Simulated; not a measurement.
## Stack of F-BN-H chair under H-BN-H chair, shifted by a third of the diagonal in a perpendicular field

Aim: how the stack of F-BN-H chair under H-BN-H chair, shifted by a third of the diagonal screens a field along its normal, and what the field does to its bands. A positive field points along +c.

Calculated with an electronic-structure code; plane-wave DFT, PBE-D3(BJ), built-in PAW.

## Step 1: The structure

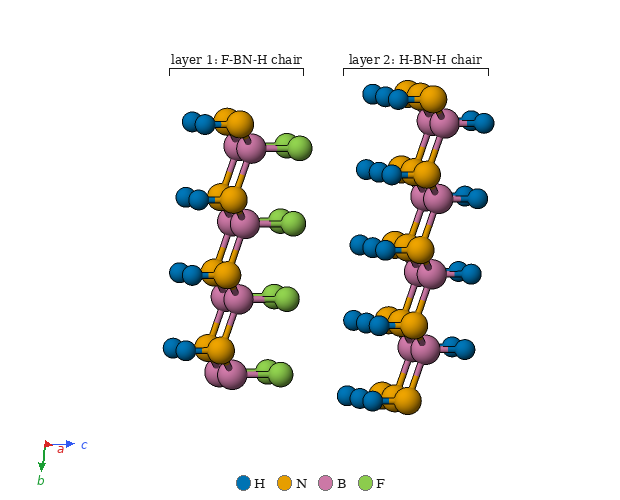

Start, viewed from the side, with the c axis across the page; hydrogen blue, nitrogen orange, boron pink, fluorine green. 2×4×1 cells are drawn. Some periodic images of atoms are drawn too.

The cell holds 8 atoms: 3 H, 2 N, 2 B and 1 F. Its edges and angles: a = 2.557 Å, b = 2.557 Å, c = 47.233 Å, α = 90.0°, β = 90.0°, γ = 120.0°. Regions: layer 1: F-BN-H chair, 4 atoms (1 H, 1 N, 1 B and 1 F); layer 2: H-BN-H chair, 4 atoms (2 H, 1 N and 1 B). Vacuum lies along c.

## Step 2: Relaxation

The starting cell is a guess, so the in-plane lattice and the atoms are relaxed first, with the slab cut off from its images along the normal.

input.yaml

```yaml
crystal:
  lattice:
    - [2.5575, 0.0, 0.0]
    - [-1.27875, 2.2148599702, 0.0]
    - [0.0, 0.0, 47.2333333334]
  atoms:
    - { symbol: H, position: [0.6666666667, 0.3333333333, 0.4139026111] }
    - { symbol: "N", position: [0.6666666667, 0.3333333333, 0.43549753] }
    - { symbol: B, position: [0.3333333333, 0.6666666667, 0.4464361327] }
    - { symbol: F, position: [0.3333333333, 0.6666666667, 0.4762879322] }
    - { symbol: H, position: [0.0, 0.0, 0.5292166549] }
    - { symbol: "N", position: [0.0, 0.0, 0.5508115738] }
    - { symbol: B, position: [0.6666666667, 0.3333333333, 0.5617501765] }
    - { symbol: H, position: [0.6666666667, 0.3333333333, 0.5860973889] }
  periodic: [true, true, false]
kpoints:
  mp_grid: { grid: [12, 12, 1] }
hamiltonian:
  xc: pbe
  dispersion: d3bj
scf:
  occupations: { method: fermi_dirac, width: 0.05 }
  convergence: { dr2_threshold: 1.0e-09 }
relax:
  f_tol: 0.004
  max_steps: 90
  cell: {}
output:
  write_potential: true
  write_density: true
  volumetric_format: npy
```

Run with:

```sh
dft run input.yaml --threads 2 --pin off --max-ram 3072MiB --backend cpu --events-out ev --progress --plain --runs-dir out
```

Numbers of over 12 decimals in the logs are rounded to 6 here.

What it wrote:

```text
Warning: relax.cell: scf.convergence.dr2_threshold = 1e-9 eV is looser than the 2.43295847623e-10 eV advised for a relaxation that steers and ends on the stress (1e-10 eV for each atom of the cell: 8, times the square of relax.cell.stress_2d_tol = 0.05 N/m over 18.1 Å (the atoms' height at the walk's start and 5 Å past either face), 2.757e-2 GPa, over a crystal's default 0.05). What an SCF threshold leaves in a stress goes as its square root, and in the free energy as the threshold itself, and one threshold admits the most on a small cell: [figures from the program's tests cut] Set scf.convergence.dr2_threshold to 2.43295847623e-10 eV or tighter. [rest of the remark cut]
Engine: dft, x86_64-unknown-linux-gnu
Pseudopotentials: kind: paw
Pseudopotential: H, paw, valence charge 1, recommended cutoff 420 eV (normal), H.paw
Pseudopotential: N, paw, valence charge 5, recommended cutoff 420 eV (normal), N.paw
Pseudopotential: B, paw, valence charge 3, recommended cutoff 420 eV (normal), B.paw
Pseudopotential: F, paw, valence charge 7, recommended cutoff 420 eV (normal), F.paw
Functional definition: PBE
  parameter kappa = 0.804
  parameter beta = 0.066725
  exchange = pbe_x(kappa = kappa, mu = beta*pi^2/3)
  correlation = pbe_c(beta = beta)
Crystal: 8 atoms, lattice volume = 267.553 Å³
Basis set: ecut = 420 eV, 5335 PW (Γ), exchange–correlation on 36×36×640 points (8 copies of the dense FFT grid, shifted against one another)
Bands: 21, of which v1, the nominal top of the filled ones, is band 13 counted from 1 (12 counted from 0)
Symmetry: 6 space group operations
Space group: P3m1 (ITA 156), of the structure as read, at distance tolerance 6.4e-5 Å
k-points: 19 of 144 (time reversal used)
Non-local potential: H, projectors of the file, l = 0: 2, l = 1: 1
Non-local potential: N, projectors of the file, l = 0: 2, l = 1: 2, l = 2: 1
Non-local potential: B, projectors of the file, l = 0: 2, l = 1: 2, l = 2: 1
Non-local potential: F, projectors of the file, l = 0: 2, l = 1: 2, l = 2: 1
PAW form: soft (Blöchl's): semilocal exchange-correlation on the pseudo side does not see the compensation charge
PAW one-centre angular grid: H, 110 points (default); XC on 64 Gauss nodes
PAW one-centre angular grid: N, 110 points (default); XC on 64 Gauss nodes
PAW one-centre angular grid: B, 110 points (default); XC on 64 Gauss nodes
PAW one-centre angular grid: F, 110 points (default); XC on 64 Gauss nodes
Initial density: superposition of atomic densities (neutral atoms: chi_scale 0, normalization atom), corrected by the library's trained network
Initial wavefunctions: pseudopotential atomic-orbital guess
Functional: x = pbe(κ = 0.804, μ = 0.219515), c = pbe(β = 0.066725)
SCF iter   1: F=—  HF=-1941.287654 eV  |F-HF|=—  |Δ(HF+E_count)|=         —  Δρ=4.23e-3  dr2=9.14e-1  ethr=1.77e-3  ⟨swp⟩=11.5  Hψ=3412  notcnv=0  defer=19
preconditioner: auto → Resta (q_TF=auto, 1.850 Å⁻¹)  ε∞=1.5  [insulator: Δε(μ)=1.857 eV  Ē_g=15.637 eV  σ=0.050 eV  W_gap=1.00  n_scr=26 (ndim 8)  ℏωp=11.6 eV  f_vac=0.767  D(μ)=0.00/eV (n_scr^D=0)  ε∞_Penn≈1.5  vacuum switching on, ρ_ref=1.8e-2 e/Å³]
SCF iter   2: F=—  HF=-1944.110416 eV  |F-HF|=—  |Δ(HF+E_count)|=    2.82e0  Δρ=5.19e-2  dr2=6.02e2  ethr=1.77e-3  ⟨swp⟩=5.3  Hψ=1002  notcnv=0  defer=32  recentre
preconditioner: auto → LDOS  [metal: Δε(μ)=0.065 eV  Ē_g=11.957 eV  σ=0.050 eV  W_gap=0.29  n_scr=26 (ndim 8)  ℏωp=11.1 eV  f_vac=0.771  D(μ)=2.51/eV (n_scr^D=18)  β→1.0]
SCF iter   3: F=—  HF=-1941.272449 eV  |F-HF|=—  |Δ(HF+E_count)|=    2.84e0  Δρ=3.79e-3  dr2=8.89e-1  ethr=1.77e-3  ⟨swp⟩=4.1  Hψ=976  notcnv=0  defer=23
SCF iter   4: F=—  HF=-1941.234815 eV  |F-HF|=—  |Δ(HF+E_count)|=   3.76e-2  Δρ=3.68e-3  dr2=7.91e-1  ethr=1.77e-3  ⟨swp⟩=1.9  Hψ=621  notcnv=0  defer=32
SCF iter   5: F=—  HF=-1941.191207 eV  |F-HF|=—  |Δ(HF+E_count)|=   4.36e-2  Δρ=3.40e-3  dr2=6.92e-1  ethr=1.77e-3  ⟨swp⟩=1.6  Hψ=500  notcnv=0  defer=36
SCF iter   6: F=—  HF=-1941.091938 eV  |F-HF|=—  |Δ(HF+E_count)|=   9.93e-2  Δρ=2.68e-3  dr2=4.34e-2  ethr=1.77e-3  ⟨swp⟩=4.2  Hψ=740  notcnv=0  defer=37
SCF iter   7: F=—  HF=-1941.154016 eV  |F-HF|=—  |Δ(HF+E_count)|=   6.21e-2  Δρ=7.44e-3  dr2=3.23e0  ethr=1.67e-4  ⟨swp⟩=5.6  Hψ=1028  notcnv=0  defer=47
SCF iter   8: F=—  HF=-1941.086877 eV  |F-HF|=—  |Δ(HF+E_count)|=   6.71e-2  Δρ=1.95e-3  dr2=7.04e-2  ethr=1.67e-4  ⟨swp⟩=4.6  Hψ=916  notcnv=0  defer=42
SCF iter   9: F=—  HF=-1941.160925 eV  |F-HF|=—  |Δ(HF+E_count)|=   7.40e-2  Δρ=7.06e-3  dr2=4.14e0  ethr=1.67e-4  ⟨swp⟩=4.7  Hψ=892  notcnv=0  defer=44  recentre
SCF iter  10: F=—  HF=-1941.079094 eV  |F-HF|=—  |Δ(HF+E_count)|=   8.18e-2  Δρ=1.53e-3  dr2=4.03e-2  ethr=1.67e-4  ⟨swp⟩=4.7  Hψ=854  notcnv=0  defer=44
SCF iter  11: F=—  HF=-1941.092393 eV  |F-HF|=—  |Δ(HF+E_count)|=   1.33e-2  Δρ=1.91e-3  dr2=3.90e-1  ethr=1.55e-4  ⟨swp⟩=4.2  Hψ=754  notcnv=0  defer=43  recentre
SCF iter  12: F=—  HF=-1941.095861 eV  |F-HF|=—  |Δ(HF+E_count)|=   3.47e-3  Δρ=2.07e-3  dr2=4.26e-1  ethr=1.55e-4  ⟨swp⟩=2.3  Hψ=530  notcnv=0  defer=45
SCF iter  13: F=—  HF=-1941.096304 eV  |F-HF|=—  |Δ(HF+E_count)|=   4.43e-4  Δρ=2.18e-3  dr2=3.94e-1  ethr=1.55e-4  ⟨swp⟩=3.4  Hψ=500  notcnv=0  defer=45
SCF iter  14: F=—  HF=-1941.081748 eV  |F-HF|=—  |Δ(HF+E_count)|=   1.46e-2  Δρ=1.36e-3  dr2=1.21e-1  ethr=1.55e-4  ⟨swp⟩=3.2  Hψ=502  notcnv=0  defer=45
SCF iter  15: F=—  HF=-1941.079403 eV  |F-HF|=—  |Δ(HF+E_count)|=   2.34e-3  Δρ=9.63e-4  dr2=6.58e-2  ethr=1.55e-4  ⟨swp⟩=3.2  Hψ=693  notcnv=0  defer=35
SCF iter  16: F=—  HF=-1941.078488 eV  |F-HF|=—  |Δ(HF+E_count)|=   9.16e-4  Δρ=7.36e-4  dr2=3.35e-2  ethr=1.55e-4  ⟨swp⟩=2.8  Hψ=482  notcnv=0  defer=35
SCF iter  17: F=—  HF=-1941.077746 eV  |F-HF|=—  |Δ(HF+E_count)|=   7.41e-4  Δρ=2.36e-4  dr2=2.70e-3  ethr=1.29e-4  ⟨swp⟩=2.0  Hψ=522  notcnv=0  defer=35
SCF iter  18: F=—  HF=-1941.077671 eV  |F-HF|=—  |Δ(HF+E_count)|=   7.58e-5  Δρ=1.10e-4  dr2=7.83e-4  ethr=1.04e-5  ⟨swp⟩=1.7  Hψ=465  notcnv=0  defer=35
SCF iter  19: F=—  HF=-1941.077667 eV  |F-HF|=—  |Δ(HF+E_count)|=   3.25e-6  Δρ=1.79e-5  dr2=4.15e-5  ethr=3.01e-6  ⟨swp⟩=1.6  Hψ=428  notcnv=0  defer=35
SCF iter  20: F=—  HF=-1941.077682 eV  |F-HF|=—  |Δ(HF+E_count)|=   1.47e-5  Δρ=3.51e-5  dr2=3.63e-5  ethr=1.60e-7  ⟨swp⟩=2.0  Hψ=483  notcnv=0  defer=35
SCF iter  21: F=—  HF=-1941.077680 eV  |F-HF|=—  |Δ(HF+E_count)|=   1.64e-6  Δρ=1.82e-5  dr2=4.38e-6  ethr=1.40e-7  ⟨swp⟩=2.0  Hψ=451  notcnv=0  defer=35
SCF iter  22: F=—  HF=-1941.077683 eV  |F-HF|=—  |Δ(HF+E_count)|=   2.89e-6  Δρ=1.17e-5  dr2=7.32e-7  ethr=1.68e-8  ⟨swp⟩=2.3  Hψ=470  notcnv=0  defer=35
[...]
relax step   8: F+E_penalty+E_count = -1941.24147665 eV  Δ(F+E_penalty+E_count) = +3.676e-4 eV  max|allowed force component| = 4.554e-3 eV/Å  Δτ_max = 0.0010 Å  P = +0.031 N/m  Ω = 276.909 Å³  energy of the carried Pulay correction = -4.881e-4 eV  fix = [c, alpha, beta]  reactions: c +0.000 N/m  (8 SCF iters, accepted)
[...]
relax step   9: F+E_penalty+E_count = -1941.24144071 eV  Δ(F+E_penalty+E_count) = +3.594e-5 eV  max|allowed force component| = 4.883e-4 eV/Å  Δτ_max = 0.0002 Å  P = -0.000 N/m  Ω = 276.943 Å³  energy of the carried Pulay correction = -5.255e-4 eV  fix = [c, alpha, beta]  reactions: c -0.000 N/m  (7 SCF iters, accepted)
iter 1 solved again at ethr=4.21e-7 eV; its pass at ethr=3.10e-3 eV (dr2=1.09e-4 eV) is discarded
SCF iter   1: F=—  HF=-1941.241664 eV  |F-HF|=—  |Δ(HF+E_count)|=         —  Δρ=1.69e-5  dr2=1.57e-6  ethr=4.21e-7  ⟨swp⟩=5.3  Hψ=5327  notcnv=0
preconditioner: auto → LDOS  [insulator: Δε(μ)=0.203 eV  Ē_g=14.189 eV  σ=0.050 eV  W_gap=0.54  n_scr=26 (ndim 8)  ℏωp=10.9 eV  f_vac=0.775  D(μ)=0.84/eV (n_scr^D=10)  ε∞_Penn≈1.6  β→1.0]
SCF iter   2: F=—  HF=-1941.241912 eV  |F-HF|=—  |Δ(HF+E_count)|=   2.48e-4  Δρ=5.47e-6  dr2=5.16e-7  ethr=6.06e-9  ⟨swp⟩=3.3  Hψ=874  notcnv=0
SCF iter   3: F=—  HF=-1941.241908 eV  |F-HF|=—  |Δ(HF+E_count)|=   4.29e-6  Δρ=2.52e-6  dr2=1.60e-7  ethr=1.98e-9  ⟨swp⟩=2.2  Hψ=532  notcnv=0
SCF iter   4: F=—  HF=-1941.241907 eV  |F-HF|=—  |Δ(HF+E_count)|=   1.53e-6  Δρ=1.84e-6  dr2=1.15e-7  ethr=6.17e-10  ⟨swp⟩=1.4  Hψ=439  notcnv=0
SCF iter   5: F=—  HF=-1941.241911 eV  |F-HF|=—  |Δ(HF+E_count)|=   4.75e-6  Δρ=9.49e-7  dr2=1.79e-8  ethr=4.41e-10  ⟨swp⟩=1.4  Hψ=413  notcnv=0
SCF iter   6: F=—  HF=-1941.241912 eV  |F-HF|=—  |Δ(HF+E_count)|=   6.12e-7  Δρ=4.44e-7  dr2=4.14e-9  ethr=6.90e-11  ⟨swp⟩=1.9  Hψ=488  notcnv=0
iter 7 met the thresholds in force, and the SCF goes on: an eigenvalue changes by 5.51 meV, over its tolerance of 1.21 meV (output.eigenvalues, Limitations)
SCF iter   7: F=-1941.241913 eV  HF=-1941.241912 eV  |F-HF|=5.71e-8  |Δ(HF+E_count)|=   5.66e-7  Δρ=2.97e-7  dr2=8.31e-10  ethr=3.85e-12  ⟨swp⟩=17.6  Hψ=3655  notcnv=0
iter 8 met the thresholds in force, and the SCF goes on: an eigenvalue changes by 2.05 meV, over its tolerance of 1.07 meV (output.eigenvalues, Limitations)
SCF iter   8: F=-1941.241913 eV  HF=-1941.241913 eV  |F-HF|=1.29e-8  |Δ(HF+E_count)|=   4.49e-8  Δρ=5.26e-8  dr2=8.47e-11  ethr=3.20e-12  ⟨swp⟩=10.9  Hψ=2697  notcnv=0
Mixer restart at iter 8: flushing history
SCF iter   9: F=-1941.241912 eV  HF=-1941.241913 eV  |F-HF|=9.44e-8  |Δ(HF+E_count)|=   1.51e-8  Δρ=1.10e-6  dr2=9.82e-8  ethr=1.00e-12  ⟨swp⟩=2.1  Hψ=584  notcnv=0  κ⁻¹=1.0e0(r=1)
SCF iter  10: F=-1941.241913 eV  HF=-1941.241913 eV  |F-HF|=2.98e-10  |Δ(HF+E_count)|=   2.14e-9  Δρ=4.87e-8  dr2=1.69e-10  ethr=1.00e-12  ⟨swp⟩=8.7  Hψ=2690  notcnv=0
SCF 10 converged in 10 iterations: F = -1941.241913 eV  dr2 = 1.69e-10
relax step  10: F+E_penalty+E_count = -1941.24191255 eV  Δ(F+E_penalty+E_count) = -4.718e-4 eV  max|allowed force component| = 3.258e-4 eV/Å  Δτ_max = 0.0000 Å  P = +0.008 N/m  Ω = 276.943 Å³  fix = [c, alpha, beta]  reactions: c +0.000 N/m  stress off target by 7.55e-3 N/m on what of the cell is left free  SCF on the basis re-selected at this cell (its energy is not comparable with the rows above)  (10 SCF iters)
basis re-selected at this cell: Δ(F+E_penalty+E_count) = -4.718e-4 eV, ΔP = +0.008 N/m vs the last step (what re-selecting the basis moved, of the pressure what is left beyond the Pulay correction that the steps carried, after the strain that the cell walked since its last selection, with what the two solves' SCF thresholds leave and, on support functions, any second-order correction that the steps lacked; it is no m [...]
WARN: The output density's exchange-correlation potential varies sharply where the density is thin. Do not read a vacuum level from v_tot or v_xc, or from such a field of the output density. On a cell that repeats whose density bears no net charge and no dipole along the vacuum's axis use v_es (v_loc + v_h of the components); under efield.dipole_correction with no amplitude use v_es + v_field, which holds any externa [...]
SCF converged after 10 iterations
an eigenvalue changed by more than its tolerance at an iteration that met the thresholds in force, so the SCF went on 2 times, its first undamped step at iteration 8: the last check found none over its tolerance
Free energy (F): -1941.241913 eV
Harris-Foulkes:  -1941.241913 eV  (|F-HF|=2.98e-10)
Internal energy: -1941.235674 eV  (E = F + TS)
E sigma→0 (E₀):  -1941.238793 eV
Entropy (-TS):   -0.006238 eV (-0.780 meV/atom)
Fermi energy:    -5.423243 eV
--- Per-component energies (eV) ---
  E_band       = -377.401189
  E_kinetic    = 615.009566
  E_local      = -96678.080789  (includes V_loc(G=0)·N_el)
  E_nonlocal   = 192.162899
  E_hartree    = 47986.632178
  E_xc         = -291.480013
  E_vxc        = -366.486906  (∫ρ·V_xc dr)
  E_paw        = -615.263428  (= ΣΔE_a)
  E_vpaw       = -113.269416  (= ΣTr[D̂ρ^β])
  E_aug_tail   = -0.001711  (compensation charges beyond the density's cutoff)
  E_ewald      = 46850.435040
  E_disp       = -0.649415  (pairwise vdW)
  E_smearing   = -0.006238  (= −TS)
  E_closure    = 0.000000  (closes the sum)
  Σ components = -1941.241913   (vs F -1941.241913, Δ=0.00e0)
--- Forces (eV/Å), atoms counted from 1 ---
  atom   1  H      0.00000000     0.00000000    -0.00006169
  atom   2  N      0.00000000    -0.00000000     0.00032577
  atom   3  B      0.00000000     0.00000000    -0.00027870
  atom   4  F      0.00000000    -0.00000000     0.00003684
  atom   5  H      0.00000000     0.00000000    -0.00006958
  atom   6  N      0.00000000     0.00000000     0.00018264
  atom   7  B      0.00000000     0.00000000     0.00012278
  atom   8  H      0.00000000    -0.00000000    -0.00025852
  max |Σ_I F_I| component: 4.65e-7 eV/Å
--- 2D stress c σ (N/m, compression-positive) ---
        0.007555       0.000000      -0.000000
        0.000000       0.007555      -0.000000
       -0.000000      -0.000000       0.000000
  P = ½ c Tr σ = 0.0076 N/m
--- Band table (eV; the first three rows and the last of 19) ---
  k-point 0: bands = [... 9 lower, -8.6812, -6.7224, -5.6275, -5.2318, -5.2318, -3.4165, -2.7567, -2.0440, ... 4 higher]
  k-point 1: bands = [... 9 lower, -8.7782, -6.6505, -5.8387, -5.4469, -5.4345, -3.2183, -2.5544, -1.8436, ... 4 higher]
  k-point 2: bands = [... 9 lower, -8.9982, -7.3459, -6.4069, -5.9368, -4.9227, -2.6280, -1.9491, -1.2457, ... 4 higher]
  k-point 18: bands = [... 9 lower, -10.9871, -10.8188, -10.1684, -5.6892, 1.0600, 1.2441, 1.8921, 3.7833, ... 4 higher]
  the weakly bound empty levels are not read free of the cell's end (no_gap_told)
--- Relaxed structure (8 steps of the walk, 8 accepted, 2 SCFs on fresh bases) ---
  F+E_penalty+E_count = -1941.24191255 eV   max|allowed force component| = 3.258e-4 eV/Å   (the final SCF, on the basis selected at the relaxed cell)
  cell:  # Å, volume = 276.9433 Å³
    - [2.601991, 0, 0]
    - [-1.300996, 2.253391, 0]
    - [0, 0, 47.2333333334]
  atoms:
    - { symbol: H, position: [0.666667, 0.333333, 0.418550] }
    - { symbol: N, position: [0.666667, 0.333333, 0.440348] }
    - { symbol: B, position: [0.333333, 0.666667, 0.451619] }
    - { symbol: F, position: [0.333333, 0.666667, 0.480324] }
    - { symbol: H, position: [1.0211244242220333e-17, -9.251858538489121e-17, 0.523996] }
    - { symbol: N, position: [1.0471168957222179e-17, -9.251858538489122e-17, 0.545781] }
    - { symbol: B, position: [0.666667, 0.333333, 0.557029] }
    - { symbol: H, position: [0.666667, 0.333333, 0.582353] }
```

It took 56 s on 2 threads of Intel Xeon Platinum 8375C at 2.90GHz (Ice Lake), shared host; peak memory 0.57 GiB; 1.8 min of CPU time.

Relaxation path:

```
step  energy less that of the first step (eV)  largest force component (eV/Å)  volume (Å³)
   1                                   0.0000                          2.1974       267.55
   2                                  -0.1287                          1.1648       272.36
   3                                  -0.1472                          0.0984       275.92
   4                                  -0.1521                          0.0603       276.53
   5                                  -0.1524                          0.0117       276.46
   6                                  -0.1524                          0.0010       276.45
  7*                                  -0.1642                          0.0037       276.45
   8                                  -0.1638                          0.0046       276.91
   9                                  -0.1638                          0.0005       276.94
 10*                                  -0.1642                          0.0003       276.94
```

Relaxation steps marked * repeat the geometry before them on a plane-wave basis chosen anew for their cell, so energy and pressure can jump there.

Forces are held to the 6 operations that the run works with; a distortion that breaks them can't arise in this run.

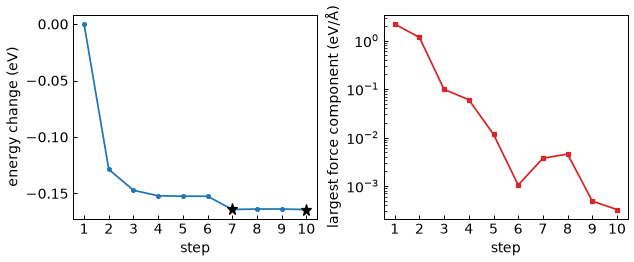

Energy and largest force along the relaxation. Stars mark steps on a basis chosen anew.

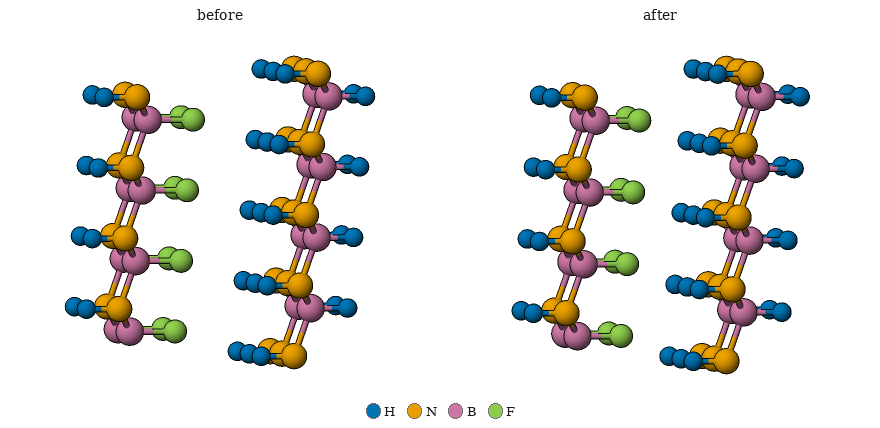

The structure before and after the relaxation, drawn at the same scale.

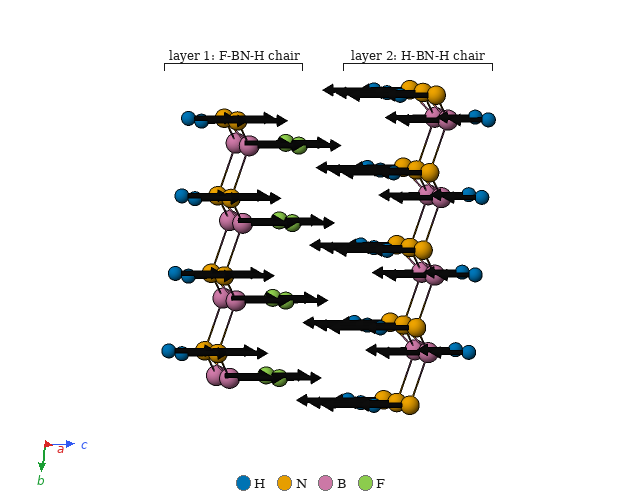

Displacements in the relaxation, exaggerated, measured against the changing cell; the longest in the cell stands for 0.25 Å. 2×4×1 cells are drawn. Some periodic images of atoms are drawn too.

```csv
cell as run,before,after,change
a (Å),2.557,2.602,+1.7 %
b (Å),2.557,2.602,+1.7 %
```

The atoms that moved most (Å, along periodic axes as changes of fractional coordinates times the final cell, across vacuum about the mean position):

```
atom     dx     dy      dz  length
  H5  0.000  0.000  -0.247   0.247
  B3  0.000  0.000   0.245   0.245
  N6  0.000  0.000  -0.238   0.238
  N2  0.000  0.000   0.229   0.229
  B7  0.000  0.000  -0.223   0.223
  H1  0.000  0.000   0.220   0.220
  F4  0.000  0.000   0.191   0.191
  H8  0.000  0.000  -0.177   0.177
```

This step gave:

```
energy at zero smearing : -1941.2388 eV
```

The lattice constant a goes from 2.557 to 2.602 Å.

(Part 1 of 3 ends here.)

[Logs are printed without paths, hosts, clocks, repeated set-up lines and the standing remarks that a program may print on its own settings, such as how far it seeks lower states.]

[Hosts, paths, dates, database ids (printed as entryN), source tags and the programs' standing remarks are cut or masked in the printed files.]

[Maps of the electrostatic potential energy from the program leave out the sawtooth potential of an applied field or a dipole correction, so their vacuum need not be flat; planar profiles and work functions include it.]
